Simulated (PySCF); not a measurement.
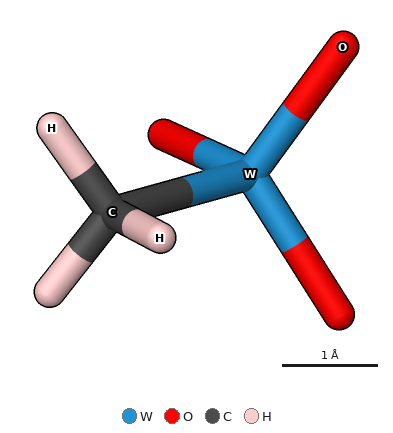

Fig. 1: The input geometry (stick view, seen at a tilt). Sticks mark near contacts.

## Single-point calculation of CH$_{3}$O$_{3}$W (charge −1)

The run: single-point calculation of CH$_{3}$O$_{3}$W (W(O)3(CH3)-), charge −1. Method and program: RKS B3LYP, W def2-SVP with ECP60, O def2-SVP, C def2-SVP, H def2-SVP; non-relativistic Hamiltonian with a scalar-relativistic core potential; density fitting (PySCF 2.14.0).

It belongs to a series of runs on one base structure; here: singlet excitations, Tamm-Dancoff B3LYP.

## The program's output
```
init E= -332.723037955759
  HOMO = -0.0929440400283811  LUMO = 0.160830369528494  gap/eV = 6.90555
cycle= 1 E= -332.722421697246  delta_E= 0.000616  |g|= 0.111  |ddm|= 0.214
  HOMO = -0.0843065411584385  LUMO = 0.143764194852468  gap/eV = 6.20612
cycle= 2 E= -332.700608124527  delta_E= 0.0218  |g|= 0.352  |ddm|= 0.333
  HOMO = -0.0937162285014835  LUMO = 0.153815823808832  gap/eV = 6.73569
cycle= 3 E= -332.724906167865  delta_E= -0.0243  |g|= 0.0107  |ddm|= 0.247
  HOMO = -0.0930282500136071  LUMO = 0.154384453233703  gap/eV = 6.73244
cycle= 4 E= -332.724936530888  delta_E= -3.04e-05  |g|= 0.00114  |ddm|= 0.0115
  HOMO = -0.0930022306460981  LUMO = 0.154506590475233  gap/eV = 6.73506
cycle= 5 E= -332.724936841699  delta_E= -3.11e-07  |g|= 0.00038  |ddm|= 0.0014
  HOMO = -0.0930512897631578  LUMO = 0.154446145298725  gap/eV = 6.73475
cycle= 6 E= -332.724936867925  delta_E= -2.62e-08  |g|= 0.000196  |ddm|= 0.000495
  HOMO = -0.0930528418950017  LUMO = 0.154450146611389  gap/eV = 6.73490
cycle= 7 E= -332.724936872092  delta_E= -4.17e-09  |g|= 0.000142  |ddm|= 0.000238
  HOMO = -0.0930512674584203  LUMO = 0.154451797581658  gap/eV = 6.73490
cycle= 8 E= -332.724936876355  delta_E= -4.26e-09  |g|= 1.56e-05  |ddm|= 0.000117
  HOMO = -0.0930540873376247  LUMO = 0.154447781416327  gap/eV = 6.73487
Extra cycle  E= -332.724936876263  delta_E= 9.13e-11  |g|= 2.66e-05  |ddm|= 4.16e-05
converged SCF energy = -332.724936876263
```

The run was set up as follows.

## Input
```python
mol = gto.M(atom='''
W      0.00000     0.05866    -0.28316
O      1.46218     0.30235    -1.23155
O      0.00000     1.00414     1.20166
O     -1.46218     0.30235    -1.23155
C      0.00000    -2.01756     0.30755
H      0.00000    -2.67224    -0.58187
H      0.89413    -2.25698     0.90941
H     -0.89413    -2.25698     0.90941''',
    basis={'W': 'def2-SVP', 'O': 'def2-SVP', 'C': 'def2-SVP', 'H': 'def2-SVP'},
    ecp={'W': 'def2-SVP'},
    charge=-1, spin=0)
mf = dft.RKS(mol, xc='B3LYP')
mf.grids.atom_grid = (50, 194)  # f atoms: at least (60, 302), unpruned
mf = mf.density_fit()  # W def2-universal-JKFIT, O def2-universal-JKFIT, C def2-universal-JKFIT, H def2-universal-JKFIT
mf.conv_tol = 1e-08; mf.max_cycle = 55
mf.kernel(dm0)
```

The script is an equivalent of the set-up of the self-consistent field. The run itself was carried out by a driver, which started from the orbitals of the step before it where there was one and computed the further properties.

Run as:
```bash
OMP_NUM_THREADS=2 python <driver script>
```

## Results in brief

| quantity | value |
| --- | --- |
| outcome | converged |
| total energy | −332.724937 hartree |
| HOMO | −2.53 eV |
| LUMO | 4.20 eV |
| hardware | 2 threads of AMD EPYC (Zen 5), 32 GiB of memory available, shared host |
| wall time | 16 s (CPU time 32 s) |
| peak memory | 1.6 GiB |
